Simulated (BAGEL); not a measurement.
**C2H3BClO− (SMILES C#C[BH-](O)Cl): HF/cc-pVDZ (density fitting with qzvpp-jkfit)**

What is the energy change on altering one bond length of C2H3BClO− at HF/cc-pVDZ (density fitting with qzvpp-jkfit)? 

Program for the calculation: BAGEL 1.2.2.

4 further runs of the same task are left out: 4 that didn't finish.

### Step 1. The molecule

C2H3BClO− has 8 atoms, charge -1, and is taken as a singlet. As SMILES, `C#C[BH-](O)Cl`. Geometry: relaxed at GFN2-xTB. This is one conformer, not always the lowest.

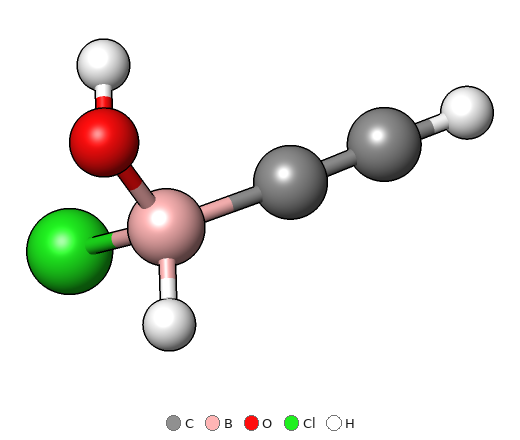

Viewed from a chosen angle; carbon grey, boron pink, oxygen red, chlorine green, hydrogen white.

### Step 2. A single-point energy at HF/cc-pVDZ (density fitting with qzvpp-jkfit)

File job.json:

```json
{ "bagel": [

{
  "title": "molecule",
  "basis": "cc-pvdz.json",
  "df_basis": "qzvpp-jkfit",
  "angstrom": true,
  "geometry": [
    { "atom": "C", "xyz": [      -0.196040,       1.124900,       1.618570 ] },
    { "atom": "C", "xyz": [       0.107710,       0.494530,       0.640580 ] },
    { "atom": "B", "xyz": [       0.454340,      -0.348130,      -0.637670 ] },
    { "atom": "O", "xyz": [      -0.100980,      -1.672050,      -0.652340 ] },
    { "atom": "Cl", "xyz": [      -0.406480,       0.712710,      -2.107740 ] },
    { "atom": "H", "xyz": [      -0.449160,       1.690210,       2.474070 ] },
    { "atom": "H", "xyz": [       1.618170,      -0.369320,      -0.918960 ] },
    { "atom": "H", "xyz": [      -1.027560,      -1.632840,      -0.416520 ] }
  ]
},

{ "title": "hf", "charge": -1 },

{ "title": "print", "file": "orbitals.molden", "orbitals": true }

]}
```

The basis set cc-pVDZ is read from a file made from the Basis Set Exchange's data (not shown).

Command:

```sh
BAGEL_NUM_THREADS=1 BAGEL job.json > job.out
```

Log:

```text
* using 1 threads per process

  ===============================================================
  ===============================================================

  *** Geometry ***

  { "atom" : "C", "xyz" : [     -0.370462,      2.125753,      3.058654 ] },
  { "atom" : "C", "xyz" : [      0.203542,      0.934526,      1.210521 ] },
  { "atom" : "B", "xyz" : [      0.858578,     -0.657870,     -1.205022 ] },
  { "atom" : "O", "xyz" : [     -0.190825,     -3.159717,     -1.232744 ] },
  { "atom" : "Cl", "xyz" : [     -0.768136,      1.346827,     -3.983051 ] },
  { "atom" : "H", "xyz" : [     -0.848789,      3.194034,      4.675315 ] },
  { "atom" : "H", "xyz" : [      3.057898,     -0.697914,     -1.736583 ] },
  { "atom" : "H", "xyz" : [     -1.941807,     -3.085620,     -0.787109 ] },

  Number of auxiliary basis functions:      484

  Since a DF basis is specified, we compute 2- and 3-index integrals:
    o Being stored without compression. Storage requirement is 0.031 GB

  Number of basis functions:       89
  Number of electrons      :       45

    * METHOD: MOLECULE                             0.20

  *** RHF ***

  === Nuclear Repulsion ===
   174.3317996833

      * DIIS with orbital gradients will be used.

  === RHF iteration (cc-pvdz.json) ===
      0       -636.35168113          0.01647661           0.06
      1       -636.53383549          0.00987018           0.06
      2       -636.59951307          0.00174179           0.06
      3       -636.60172521          0.00056081           0.06
      4       -636.60195088          0.00015923           0.06
      5       -636.60196603          0.00004801           0.06
      6       -636.60196806          0.00001427           0.06
      7       -636.60196837          0.00000343           0.06
      8       -636.60196839          0.00000200           0.06
      9       -636.60196840          0.00000112           0.06
     10       -636.60196840          0.00000046           0.06
     11       -636.60196840          0.00000022           0.06
     12       -636.60196840          0.00000009           0.06
     13       -636.60196840          0.00000003           0.06
     14       -636.60196840          0.00000001           0.06
    * SCF iteration converged.

    * Permanent dipole moment:
           (    0.657147,    -0.101046,    -0.856130) a.u.

    * METHOD: HF                                   1.00

    * METHOD: PRINT                                0.01

  ===============================================================
```

Wall time 1.4 s (1 thread of Arm Neoverse V2, shared host); peak memory 0.12 GiB.

### Step 3. The distorted shape

File calc.json:

```json
{ "bagel": [

{
  "title": "molecule",
  "basis": "cc-pvdz.json",
  "df_basis": "qzvpp-jkfit",
  "angstrom": true,
  "geometry": [
    { "atom": "C", "xyz": [       0.836945,      -0.148109,       3.382655 ] },
    { "atom": "C", "xyz": [       1.140695,      -0.778479,       2.404665 ] },
    { "atom": "B", "xyz": [       1.487325,      -1.621139,       1.126415 ] },
    { "atom": "O", "xyz": [       0.932005,      -2.945059,       1.111745 ] },
    { "atom": "Cl", "xyz": [      -0.406480,       0.712710,      -2.107740 ] },
    { "atom": "H", "xyz": [       0.583825,       0.417201,       4.238155 ] },
    { "atom": "H", "xyz": [       2.651155,      -1.642329,       0.845125 ] },
    { "atom": "H", "xyz": [       0.005425,      -2.905849,       1.347565 ] }
  ]
},

{ "title": "hf", "charge": -1 },

{ "title": "print", "file": "orbitals.molden", "orbitals": true }

]}
```

The basis set cc-pVDZ is read from a file made from the Basis Set Exchange's data (not shown).

Command:

```sh
BAGEL_NUM_THREADS=1 BAGEL calc.json > calc.out
```

Log:

```text
* using 1 threads per process

  ===============================================================
  ===============================================================

  *** Geometry ***

  { "atom" : "C", "xyz" : [      1.581597,     -0.279885,      6.392292 ] },
  { "atom" : "C", "xyz" : [      2.155601,     -1.471112,      4.544158 ] },
  { "atom" : "B", "xyz" : [      2.810637,     -3.063509,      2.128616 ] },
  { "atom" : "O", "xyz" : [      1.761234,     -5.565355,      2.100894 ] },
  { "atom" : "Cl", "xyz" : [     -0.768136,      1.346827,     -3.983051 ] },
  { "atom" : "H", "xyz" : [      1.103269,      0.788396,      8.008952 ] },
  { "atom" : "H", "xyz" : [      5.009957,     -3.103552,      1.597055 ] },
  { "atom" : "H", "xyz" : [      0.010252,     -5.491259,      2.546529 ] },

  Number of auxiliary basis functions:      484

  Since a DF basis is specified, we compute 2- and 3-index integrals:
    o Being stored without compression. Storage requirement is 0.031 GB

  Number of basis functions:       89
  Number of electrons      :       45

    * METHOD: MOLECULE                             0.20

  *** RHF ***

  === Nuclear Repulsion ===
   133.9984831090

      * DIIS with orbital gradients will be used.

  === RHF iteration (cc-pvdz.json) ===
      0       -636.29106781          0.01561761           0.06
      1       -636.48087985          0.01010696           0.06
      2       -636.54955902          0.00171043           0.06
      3       -636.55188519          0.00043569           0.06
      4       -636.55212302          0.00009840           0.06
      5       -636.55213659          0.00003687           0.06
      6       -636.55213901          0.00001671           0.06
      7       -636.55213956          0.00000831           0.06
      8       -636.55213970          0.00000480           0.06
      9       -636.55213973          0.00000213           0.06
     10       -636.55213974          0.00000067           0.06
     11       -636.55213974          0.00000032           0.06
     12       -636.55213974          0.00000012           0.06
     13       -636.55213974          0.00000004           0.06
     14       -636.55213974          0.00000002           0.06
     15       -636.55213974          0.00000001           0.06
    * SCF iteration converged.

    * Permanent dipole moment:
           (   -0.940546,     1.950186,    -4.515428) a.u.

    * METHOD: HF                                   1.04

    * METHOD: PRINT                                0.01

  ===============================================================
```

Wall time 1.4 s (1 thread of Arm Neoverse V2, shared host); peak memory 0.12 GiB.

### Step 4. Outcome

At HF/cc-pVDZ (density fitting with qzvpp-jkfit):

```
                                                              quantity          value
                                             first shape: total energy  -636.60197 Eh
                                              first shape: HOMO energy       -5.35 eV
                                              first shape: LUMO energy        9.10 eV
    first shape: HOMO–LUMO gap (to an unbound level, set by the basis)       14.45 eV
                                         distorted shape: total energy  -636.55214 Eh
                                          distorted shape: HOMO energy       -3.49 eV
                                          distorted shape: LUMO energy        5.08 eV
distorted shape: HOMO–LUMO gap (to an unbound level, set by the basis)        8.57 eV
    energy change with the B3–Cl5 bond stretched from 2.007 to 4.415 Å       1.356 eV
```

**Reading.** With the B3–Cl5 bond stretched from 2.007 to 4.415 Å the energy rises by 1.36 eV (131 kJ/mol). The first shape isn't relaxed at this level, so the change isn't measured from a minimum.
